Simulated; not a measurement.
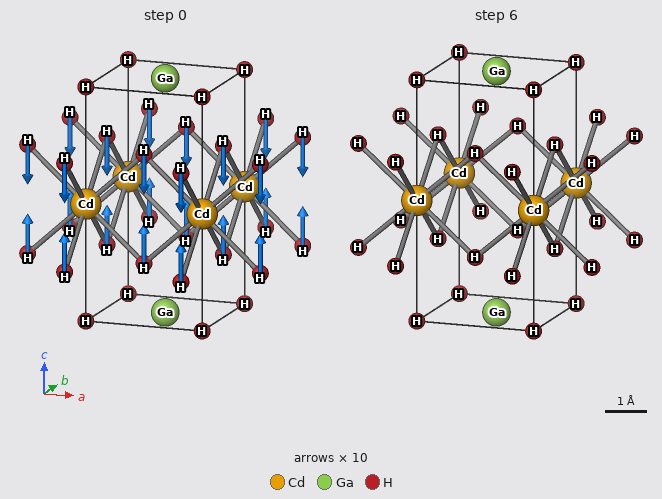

The structure of a crystal of CdGaH₅ (built on the SiSnPd5-123 type type) before (left) and after (right) a relaxation, at one scale. The blue arrows give the displacements (the part carried along by the change of the cell is left out), 10 times their true length.

The picture is a ball-and-stick view of the cell of the calculation, seen slightly off an axis.

Computed with DFT, r2SCAN+rVV10, plane waves, PAW. Settings: plane-wave cutoff 500 eV; k-point mesh 8 × 8 × 4; occupations fermi dirac; smearing width 0.03 eV; no spin polarisation; cell and atoms relaxed; force threshold 0.01 eV/Å; at most 120 steps.

> Summarise the run.

After 4 accepted moves (6 points after the start) the energy has fallen by 5.7 meV per atom. The largest force component goes from 0.098 to 0.0017 eV/Å. Pressure: 0.86 GPa at the start and 0.00 GPa at the end. The line search rejected the trial step at point 2 of the run, counted from 0. The SCF was repeated once at an unchanged geometry on a basis and grid sized afresh for the cell, which shifted the energy by 0.2 meV per atom at most. The largest moves relative to the cell, 0.10 Å, are those of H atoms. Cd and Ga stay in place. Cell: a = b 3.073 → 3.084 Å (+0.4 %), c 5.978 → 6.159 Å (+3.0 %). Volume +3.8 %. Near-neighbour distances that change, for instance: Cd–H 2.071 → 2.035 Å. Bond angles that change, for instance: Cd–H–Cd 95.8° → 98.5°. The space group stays P4/mmm (No. 123).

Timing: the r2SCAN+rVV10 relaxation behind this (7 atoms in its input) took 20 s of wall time on 4 threads of Arm Neoverse V2, with a peak memory of 0.61 GiB. Command: `dft run input.yaml --threads 4 --pin off --max-ram 4608MiB --backend cpu --events-out ev --progress --plain --runs-dir out`. The host was shared, and the program was a development build.
